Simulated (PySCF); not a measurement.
# C5H6F2: core binding energies at several levels of theory, part 3 of 4

PySCF 2.14.0. Atoms count from 0. The steps go on from the part before.

## 7. Core-electron binding energies: HF, X2C

The job: settings as JSON, then the geometry in Å.

```
{"job": {"kind": "xps", "xc": "HF"}, "charge": 0, "multiplicity": 1}
C     -1.306308     0.952162    -0.781747
C     -0.573897     0.398401     0.417870
F     -1.507184    -0.036869     1.343306
C      0.332734    -0.760205     0.078998
C      1.531191    -1.118487     0.981919
C      1.768182    -0.586566    -0.168291
F      2.634195    -0.173365    -1.051577
H     -0.594857     1.362657    -1.513543
H     -1.891382     0.159100    -1.272266
H     -1.996941     1.751031    -0.475670
H      0.026287     1.189461     0.904765
H     -0.211730    -1.584275    -0.417703
H      1.804715    -1.560854     1.933488
```

Method: delta-SCF UKS HF, pcX-2 on the ionised atom, pcseg-1 elsewhere, spin-free X2C.

Log:

```text
ground state, core basis on atom 0 (C), 159 functions
  cycle   1  E = -391.60805674  |g| = 7.04e-01
  cycle   2  E = -391.70883074  |g| = 3.94e-01
  cycle   3  E = -391.73781915  |g| = 7.96e-02
  cycle   4  E = -391.73985404  |g| = 1.85e-02
  cycle   5  E = -391.73997471  |g| = 4.37e-03
  cycle   6  E = -391.73998607  |g| = 1.71e-03
  cycle   7  E = -391.73998763  |g| = 6.54e-04
  cycle   8  E = -391.73998787  |g| = 2.60e-04
  E(ground) = -391.73998787 Eh
hole in C 1s of atom 0
  cycle   1  E = -380.50506692  |g| = 1.49e+00
  cycle   2  E = -380.87238603  |g| = 7.31e-01
  cycle   3  E = -381.04492031  |g| = 1.02e-01
  cycle   4  E = -381.04911574  |g| = 2.66e-02
  cycle   5  E = -381.04961968  |g| = 1.61e-02
  cycle   6  E = -381.05004256  |g| = 8.50e-03
  cycle   7  E = -381.05021946  |g| = 2.77e-03
  cycle   8  E = -381.05023441  |g| = 8.71e-04
  cycle   9  E = -381.05023554  |g| = 3.01e-04
  E(ion) = -381.05023554 Eh   <S^2> = 0.7844   hole on atom = 1.000   binding energy = 290.883 eV
ground state, core basis on atom 1 (C), 159 functions
  cycle   1  E = -391.74714961  |g| = 3.34e-02
  cycle   2  E = -391.74730276  |g| = 6.57e-03
  cycle   3  E = -391.74731195  |g| = 3.14e-03
  cycle   4  E = -391.74731414  |g| = 5.99e-04
  cycle   5  E = -391.74731428  |g| = 2.36e-04
  E(ground) = -391.74731428 Eh
hole in C 1s of atom 1
  cycle   1  E = -380.42883307  |g| = 1.49e+00
  cycle   2  E = -380.73481082  |g| = 8.59e-01
  cycle   3  E = -380.96817349  |g| = 1.60e-01
  cycle   4  E = -380.97761179  |g| = 4.70e-02
  cycle   5  E = -380.97869276  |g| = 1.91e-02
  cycle   6  E = -380.97926692  |g| = 1.24e-02
  cycle   7  E = -380.97966837  |g| = 6.69e-03
  cycle   8  E = -380.97979739  |g| = 3.17e-03
  cycle   9  E = -380.97982224  |g| = 1.84e-03
  cycle  10  E = -380.97983009  |g| = 1.04e-03
  cycle  11  E = -380.97983347  |g| = 4.07e-04
  E(ion) = -380.97983347 Eh   <S^2> = 0.7995   hole on atom = 1.000   binding energy = 292.998 eV
ground state, core basis on atom 2 (F), 159 functions
  cycle   1  E = -391.79410703  |g| = 3.93e-02
  cycle   2  E = -391.79420403  |g| = 9.89e-03
  cycle   3  E = -391.79421686  |g| = 5.17e-03
  cycle   4  E = -391.79422096  |g| = 6.26e-04
  cycle   5  E = -391.79422116  |g| = 2.21e-04
  E(ground) = -391.79422116 Eh
hole in F 1s of atom 2
  cycle   1  E = -365.49801612  |g| = 2.56e+00
  cycle   2  E = -366.16578941  |g| = 1.18e+00
  cycle   3  E = -366.39295235  |g| = 8.55e-02
  cycle   4  E = -366.39491400  |g| = 2.14e-02
  cycle   5  E = -366.39515718  |g| = 1.18e-02
  cycle   6  E = -366.39524448  |g| = 3.53e-03
  cycle   7  E = -366.39525476  |g| = 1.10e-03
  cycle   8  E = -366.39525586  |g| = 4.13e-04
  E(ion) = -366.39525586 Eh   <S^2> = 0.7615   hole on atom = 1.000   binding energy = 691.141 eV
ground state, core basis on atom 3 (C), 159 functions
  cycle   1  E = -391.74480944  |g| = 5.62e-02
  cycle   2  E = -391.74516490  |g| = 3.12e-02
  cycle   3  E = -391.74531546  |g| = 3.89e-03
  cycle   4  E = -391.74531944  |g| = 6.84e-04
  cycle   5  E = -391.74531963  |g| = 2.90e-04
  E(ground) = -391.74531963 Eh
hole in C 1s of atom 3
  cycle   1  E = -380.46765055  |g| = 1.50e+00
  cycle   2  E = -380.77049074  |g| = 8.73e-01
  cycle   3  E = -381.02078662  |g| = 1.35e-01
  cycle   4  E = -381.02845810  |g| = 3.35e-02
  cycle   5  E = -381.02924029  |g| = 1.87e-02
  cycle   6  E = -381.02978916  |g| = 1.15e-02
  cycle   7  E = -381.03013838  |g| = 5.41e-03
  cycle   8  E = -381.03022728  |g| = 1.90e-03
  cycle   9  E = -381.03023638  |g| = 7.87e-04
  cycle  10  E = -381.03023802  |g| = 5.39e-04
  cycle  11  E = -381.03023899  |g| = 4.53e-04
  E(ion) = -381.03023899 Eh   <S^2> = 0.7994   hole on atom = 1.000   binding energy = 291.572 eV
ground state, core basis on atom 4 (C), 159 functions
  cycle   1  E = -391.74484869  |g| = 3.11e-02
  cycle   2  E = -391.74498055  |g| = 7.65e-03
  cycle   3  E = -391.74499381  |g| = 3.80e-03
  cycle   4  E = -391.74499744  |g| = 6.05e-04
  cycle   5  E = -391.74499762  |g| = 2.52e-04
  E(ground) = -391.74499762 Eh
hole in C 1s of atom 4
  cycle   1  E = -380.47686659  |g| = 1.50e+00
  cycle   2  E = -380.75822526  |g| = 9.23e-01
  cycle   3  E = -381.03724019  |g| = 1.52e-01
  cycle   4  E = -381.04769612  |g| = 4.17e-02
  cycle   5  E = -381.04908957  |g| = 2.28e-02
  cycle   6  E = -381.05034372  |g| = 1.64e-02
  cycle   7  E = -381.05126439  |g| = 1.19e-02
  cycle   8  E = -381.05203446  |g| = 8.07e-03
  cycle   9  E = -381.05244743  |g| = 4.14e-03
  cycle  10  E = -381.05256090  |g| = 2.23e-03
  cycle  11  E = -381.05258411  |g| = 9.77e-04
  cycle  12  E = -381.05258713  |g| = 5.24e-04
  cycle  13  E = -381.05258782  |g| = 3.00e-04
  E(ion) = -381.05258782 Eh   <S^2> = 0.9124   hole on atom = 1.000   binding energy = 290.955 eV
ground state, core basis on atom 5 (C), 159 functions
  cycle   1  E = -391.75019812  |g| = 3.56e-02
  cycle   2  E = -391.75038292  |g| = 1.04e-02
  cycle   3  E = -391.75040463  |g| = 5.34e-03
  cycle   4  E = -391.75041127  |g| = 5.66e-04
  cycle   5  E = -391.75041146  |g| = 2.43e-04
  E(ground) = -391.75041146 Eh
hole in C 1s of atom 5
  cycle   1  E = -380.39522034  |g| = 1.50e+00
  cycle   2  E = -380.64946665  |g| = 9.77e-01
  cycle   3  E = -380.94905537  |g| = 1.64e-01
  cycle   4  E = -380.96204391  |g| = 4.55e-02
  cycle   5  E = -380.96407558  |g| = 2.70e-02
  cycle   6  E = -380.96598061  |g| = 2.05e-02
  cycle   7  E = -380.96761944  |g| = 1.70e-02
  cycle   8  E = -380.96904535  |g| = 1.34e-02
  cycle   9  E = -380.97056292  |g| = 7.49e-03
  cycle  10  E = -380.97100300  |g| = 3.25e-03
  cycle  11  E = -380.97104790  |g| = 1.26e-03
  cycle  12  E = -380.97105329  |g| = 6.03e-04
  cycle  13  E = -380.97105392  |g| = 3.59e-04
  E(ion) = -380.97105392 Eh   <S^2> = 1.0493   hole on atom = 1.000   binding energy = 293.321 eV
ground state, core basis on atom 6 (F), 159 functions
  cycle   1  E = -391.79604638  |g| = 4.20e-02
  cycle   2  E = -391.79619791  |g| = 1.08e-02
  cycle   3  E = -391.79621663  |g| = 5.78e-03
  cycle   4  E = -391.79622204  |g| = 8.83e-04
  cycle   5  E = -391.79622247  |g| = 2.55e-04
  E(ground) = -391.79622247 Eh
hole in F 1s of atom 6
  cycle   1  E = -365.42225693  |g| = 2.56e+00
  cycle   2  E = -366.05788375  |g| = 1.21e+00
  cycle   3  E = -366.31549897  |g| = 1.30e-01
  cycle   4  E = -366.32077066  |g| = 6.12e-02
  cycle   5  E = -366.32245124  |g| = 1.35e-02
  cycle   6  E = -366.32265976  |g| = 5.90e-03
  cycle   7  E = -366.32270412  |g| = 2.72e-03
  cycle   8  E = -366.32272235  |g| = 1.99e-03
  cycle   9  E = -366.32273578  |g| = 1.83e-03
  cycle  10  E = -366.32274922  |g| = 1.76e-03
  cycle  11  E = -366.32277362  |g| = 1.70e-03
  cycle  12  E = -366.32281405  |g| = 1.62e-03
  cycle  13  E = -366.32288687  |g| = 1.46e-03
  cycle  14  E = -366.32298506  |g| = 1.10e-03
  cycle  15  E = -366.32303172  |g| = 4.12e-04
  cycle  16  E = -366.32302924  |g| = 4.03e-04
  E(ion) = -366.32302924 Eh   <S^2> = 0.8114   hole on atom = 1.000   binding energy = 693.161 eV
```

It took 44 s on 1 thread of Arm Neoverse V1, shared host; peak memory 0.5 GiB.

The holes in one table. −ε is the ground-state orbital energy:

```tsv
hole	stands for	environment	ΔSCF (eV)	−ε (eV)	⟨S²⟩
C1s on C0	C0	methyl carbon	290.88	305.7	0.784
C1s on C1	C1	sp3 CH bonded to F	293.00	308.0	0.799
F1s on F2	F2	fluorine on an sp3 carbon	691.14	715.6	0.762
C1s on C3	C3	three-membered-ring carbon	291.57	306.9	0.799
C1s on C4	C4	alkene CH	290.96 (doubtful)	306.6	0.912
C1s on C5	C5	fully substituted alkene carbon bonded to F	293.32 (doubtful)	309.0	1.049
F1s on F6	F6	vinylic fluorine	693.16	717.7	0.811
```

Doubtful: the ion did not converge, its hole moved, or its ⟨S²⟩ is well above 0.75.

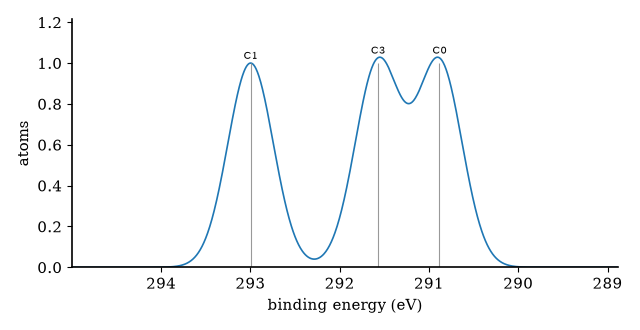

The C1s photoelectron lines, weighted by the number of atoms. Only 3 of the 5 C atoms are covered by sound results. Lines are broadened to a width of 0.60 eV (Gaussian).

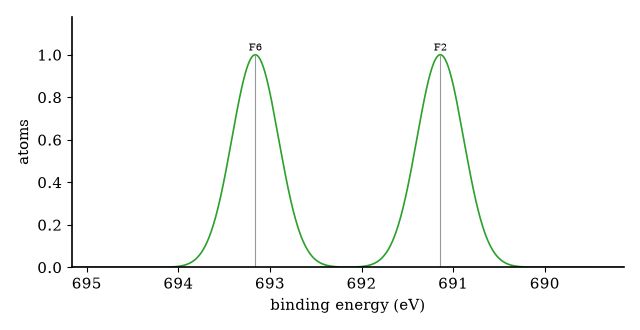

The F1s photoelectron lines, weighted by the number of atoms. Lines are broadened to a width of 0.60 eV (Gaussian).

## 8. Core-electron binding energies: SCAN, X2C

Same as in step 7 but for these lines:

```diff
@@ -1,2 +1,2 @@
-{"job": {"kind": "xps", "xc": "HF"}, "charge": 0, "multiplicity": 1}
+{"job": {"kind": "xps", "basis": "pcX-1"}, "charge": 0, "multiplicity": 1}
 C     -1.306308     0.952162    -0.781747
```

With the program's defaults for keys left out, this is: delta-SCF UKS SCAN, pcX-1 on the ionised atom, pcseg-1 elsewhere, spin-free X2C.

Log:

```text
ground state, core basis on atom 0 (C), 138 functions
  cycle   1  E = -393.66185196  |g| = 6.11e-01
  cycle   2  E = -393.57595221  |g| = 9.06e-01
  cycle   3  E = -393.72799980  |g| = 1.83e-01
  cycle   4  E = -393.73530419  |g| = 6.34e-02
  cycle   5  E = -393.73608823  |g| = 2.83e-02
  cycle   6  E = -393.73626828  |g| = 5.30e-03
  cycle   7  E = -393.73627166  |g| = 2.27e-03
  cycle   8  E = -393.73627309  |g| = 5.44e-04
  cycle   9  E = -393.73627199  |g| = 2.21e-04
  E(ground) = -393.73929357 Eh
hole in C 1s of atom 0
  cycle   1  E = -382.49419970  |g| = 1.50e+00
  cycle   2  E = -381.87703644  |g| = 1.76e+00
  cycle   3  E = -382.98608228  |g| = 3.85e-01
  cycle   4  E = -383.01430568  |g| = 2.78e-01
  cycle   5  E = -383.04307700  |g| = 7.06e-02
  cycle   6  E = -383.04465300  |g| = 3.92e-02
  cycle   7  E = -383.04533707  |g| = 9.65e-03
  cycle   8  E = -383.04538238  |g| = 2.84e-03
  cycle   9  E = -383.04538726  |g| = 1.59e-03
  cycle  10  E = -383.04538905  |g| = 7.73e-04
  cycle  11  E = -383.04539070  |g| = 3.51e-04
  E(ion) = -383.04775972 Eh   <S^2> = 0.7669   hole on atom = 1.000   binding energy = 290.931 eV
ground state, core basis on atom 1 (C), 138 functions
  cycle   1  E = -393.73579224  |g| = 4.70e-02
  cycle   2  E = -393.73546346  |g| = 5.90e-02
  cycle   3  E = -393.73626235  |g| = 6.18e-03
  cycle   4  E = -393.73626774  |g| = 4.84e-03
  cycle   5  E = -393.73626997  |g| = 6.58e-04
  cycle   6  E = -393.73627002  |g| = 3.62e-04
  E(ground) = -393.73883781 Eh
hole in C 1s of atom 1
  cycle   1  E = -382.41753076  |g| = 1.51e+00
  cycle   2  E = -379.40163488  |g| = 2.68e+00
  cycle   3  E = -382.61555109  |g| = 9.02e-01
  cycle   4  E = -382.89826977  |g| = 4.59e-01
  cycle   5  E = -382.96168019  |g| = 1.66e-01
  cycle   6  E = -382.96913678  |g| = 8.01e-02
  cycle   7  E = -382.97209230  |g| = 2.87e-02
  cycle   8  E = -382.97247341  |g| = 7.74e-03
  cycle   9  E = -382.97250210  |g| = 4.43e-03
  cycle  10  E = -382.97251369  |g| = 1.78e-03
  cycle  11  E = -382.97251568  |g| = 1.19e-03
  cycle  12  E = -382.97251673  |g| = 4.03e-04
  E(ion) = -382.97611250 Eh   <S^2> = 0.7725   hole on atom = 1.000   binding energy = 292.869 eV
ground state, core basis on atom 2 (F), 138 functions
  cycle   1  E = -393.73247772  |g| = 4.37e-02
  cycle   2  E = -393.73229306  |g| = 4.25e-02
  cycle   3  E = -393.73269618  |g| = 1.34e-02
  cycle   4  E = -393.73272119  |g| = 6.47e-03
  cycle   5  E = -393.73273032  |g| = 1.62e-03
  cycle   6  E = -393.73272874  |g| = 4.53e-04
  E(ground) = -393.73757264 Eh
hole in F 1s of atom 2
  cycle   1  E = -367.41467951  |g| = 2.57e+00
  cycle   2  E = -366.82511721  |g| = 2.33e+00
  cycle   3  E = -368.06384488  |g| = 6.74e-01
  cycle   4  E = -368.23258682  |g| = 3.51e-01
  cycle   5  E = -368.28652212  |g| = 1.06e-01
  cycle   6  E = -368.28946203  |g| = 7.12e-02
  cycle   7  E = -368.29190531  |g| = 1.26e-02
  cycle   8  E = -368.29197955  |g| = 3.51e-03
  cycle   9  E = -368.29198497  |g| = 1.30e-03
  cycle  10  E = -368.29198510  |g| = 6.65e-04
  cycle  11  E = -368.29198610  |g| = 3.14e-04
  E(ion) = -368.30279164 Eh   <S^2> = 0.7566   hole on atom = 1.000   binding energy = 692.116 eV
ground state, core basis on atom 3 (C), 138 functions
  cycle   1  E = -393.73696322  |g| = 4.20e-02
  cycle   2  E = -393.73659321  |g| = 5.94e-02
  cycle   3  E = -393.73724073  |g| = 6.36e-03
  cycle   4  E = -393.73724494  |g| = 4.19e-03
  cycle   5  E = -393.73724825  |g| = 1.20e-03
  cycle   6  E = -393.73724757  |g| = 3.96e-04
  E(ground) = -393.74016449 Eh
hole in C 1s of atom 3
  cycle   1  E = -382.45400516  |g| = 1.51e+00
  cycle   2  E = -381.42243453  |g| = 2.08e+00
  cycle   3  E = -382.92967046  |g| = 4.90e-01
  cycle   4  E = -382.98957050  |g| = 3.10e-01
  cycle   5  E = -383.01850323  |g| = 7.88e-02
  cycle   6  E = -383.02061781  |g| = 2.64e-02
  cycle   7  E = -383.02092025  |g| = 1.27e-02
  cycle   8  E = -383.02099830  |g| = 5.42e-03
  cycle   9  E = -383.02102394  |g| = 2.27e-03
  cycle  10  E = -383.02102919  |g| = 1.37e-03
  cycle  11  E = -383.02103028  |g| = 6.09e-04
  cycle  12  E = -383.02103023  |g| = 2.28e-04
  E(ion) = -383.02390350 Eh   <S^2> = 0.7755   hole on atom = 1.000   binding energy = 291.604 eV
ground state, core basis on atom 4 (C), 138 functions
  cycle   1  E = -393.73703445  |g| = 4.44e-02
  cycle   2  E = -393.73573968  |g| = 8.29e-02
  cycle   3  E = -393.73742120  |g| = 1.50e-02
  cycle   4  E = -393.73747063  |g| = 5.52e-03
  cycle   5  E = -393.73747788  |g| = 1.47e-03
  cycle   6  E = -393.73747837  |g| = 4.28e-04
  E(ground) = -393.74108389 Eh
hole in C 1s of atom 4
  cycle   1  E = -382.46559342  |g| = 1.51e+00
  cycle   2  E = -381.34688574  |g| = 2.06e+00
  cycle   3  E = -382.88256913  |g| = 6.14e-01
  cycle   4  E = -382.99232117  |g| = 3.62e-01
  cycle   5  E = -383.03195188  |g| = 1.27e-01
  cycle   6  E = -383.03793566  |g| = 3.31e-02
  cycle   7  E = -383.03848325  |g| = 9.03e-03
  cycle   8  E = -383.03854039  |g| = 6.92e-03
  cycle   9  E = -383.03858211  |g| = 2.64e-03
  cycle  10  E = -383.03859509  |g| = 2.05e-03
  cycle  11  E = -383.03859693  |g| = 8.48e-04
  cycle  12  E = -383.03859862  |g| = 3.28e-04
  E(ion) = -383.04198868 Eh   <S^2> = 0.7947   hole on atom = 1.000   binding energy = 291.137 eV
ground state, core basis on atom 5 (C), 138 functions
  cycle   1  E = -393.73621862  |g| = 4.86e-02
  cycle   2  E = -393.73390684  |g| = 1.06e-01
  cycle   3  E = -393.73671032  |g| = 1.09e-02
  cycle   4  E = -393.73672778  |g| = 6.69e-03
  cycle   5  E = -393.73673509  |g| = 7.27e-04
  cycle   6  E = -393.73673447  |g| = 2.77e-04
  E(ground) = -393.74001501 Eh
hole in C 1s of atom 5
  cycle   1  E = -382.38173564  |g| = 1.51e+00
  cycle   2  E = -376.51410740  |g| = 3.55e+00
  cycle   3  E = -382.42962619  |g| = 1.17e+00
  cycle   4  E = -382.87826778  |g| = 4.49e-01
  cycle   5  E = -382.91811860  |g| = 2.80e-01
  cycle   6  E = -382.94154009  |g| = 1.18e-01
  cycle   7  E = -382.94764698  |g| = 2.91e-02
  cycle   8  E = -382.94817804  |g| = 9.36e-03
  cycle   9  E = -382.94835293  |g| = 7.75e-03
  cycle  10  E = -382.94846808  |g| = 5.98e-03
  cycle  11  E = -382.94857688  |g| = 3.73e-03
  cycle  12  E = -382.94859750  |g| = 1.41e-03
  cycle  13  E = -382.94859914  |g| = 8.90e-04
  cycle  14  E = -382.94859981  |g| = 2.24e-04
  E(ion) = -382.95198447 Eh   <S^2> = 0.8475   hole on atom = 1.000   binding energy = 293.557 eV
ground state, core basis on atom 6 (F), 138 functions
  cycle   1  E = -393.73396298  |g| = 4.30e-02
  cycle   2  E = -393.73333138  |g| = 6.02e-02
  cycle   3  E = -393.73412959  |g| = 1.75e-02
  cycle   4  E = -393.73417869  |g| = 1.22e-02
  cycle   5  E = -393.73420935  |g| = 1.45e-03
  cycle   6  E = -393.73420865  |g| = 3.74e-04
  E(ground) = -393.73904879 Eh
hole in F 1s of atom 6
  cycle   1  E = -367.33259227  |g| = 2.57e+00
  cycle   2  E = -365.82147048  |g| = 2.67e+00
  cycle   3  E = -367.34509598  |g| = 1.26e+00
  cycle   4  E = -368.09263324  |g| = 5.15e-01
  cycle   5  E = -368.19755974  |g| = 2.09e-01
  cycle   6  E = -368.21673502  |g| = 8.04e-02
  cycle   7  E = -368.21935658  |g| = 2.16e-02
  cycle   8  E = -368.21952315  |g| = 7.54e-03
  cycle   9  E = -368.21956115  |g| = 2.74e-03
  cycle  10  E = -368.21957406  |g| = 2.25e-03
  cycle  11  E = -368.21959023  |g| = 2.08e-03
  cycle  12  E = -368.21961618  |g| = 1.97e-03
  cycle  13  E = -368.21967160  |g| = 1.55e-03
  cycle  14  E = -368.21970056  |g| = 8.67e-04
  cycle  15  E = -368.21970501  |g| = 5.47e-04
  cycle  16  E = -368.21970761  |g| = 3.11e-04
  E(ion) = -368.23025590 Eh   <S^2> = 0.7739   hole on atom = 1.000   binding energy = 694.130 eV
```

It took 52 s on 1 thread of Arm Neoverse V1, shared host; peak memory 0.45 GiB.

The holes in one table. −ε is the ground-state orbital energy:

```tsv
hole	stands for	environment	ΔSCF (eV)	−ε (eV)	⟨S²⟩
C1s on C0	C0	methyl carbon	290.93	273.5	0.767
C1s on C1	C1	sp3 CH bonded to F	292.87	275.6	0.773
F1s on F2	F2	fluorine on an sp3 carbon	692.12	665.6	0.757
C1s on C3	C3	three-membered-ring carbon	291.60	274.7	0.775
C1s on C4	C4	alkene CH	291.14	274.4	0.795
C1s on C5	C5	fully substituted alkene carbon bonded to F	293.56	276.6	0.848
F1s on F6	F6	vinylic fluorine	694.13	667.9	0.774
```

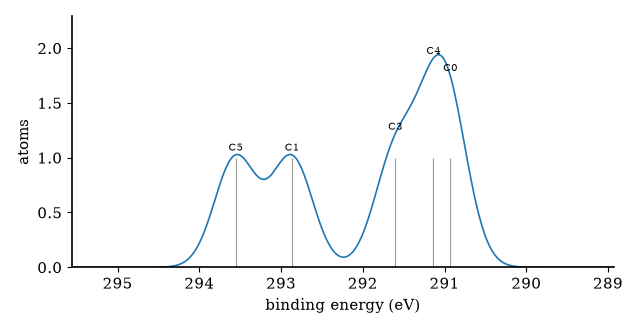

The C1s photoelectron lines, weighted by the number of atoms. Lines are broadened to a width of 0.60 eV (Gaussian).

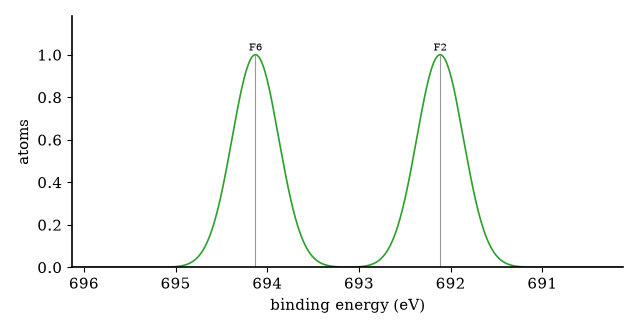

The F1s photoelectron lines, weighted by the number of atoms. Lines are broadened to a width of 0.60 eV (Gaussian).

[end of part 3 of 4]
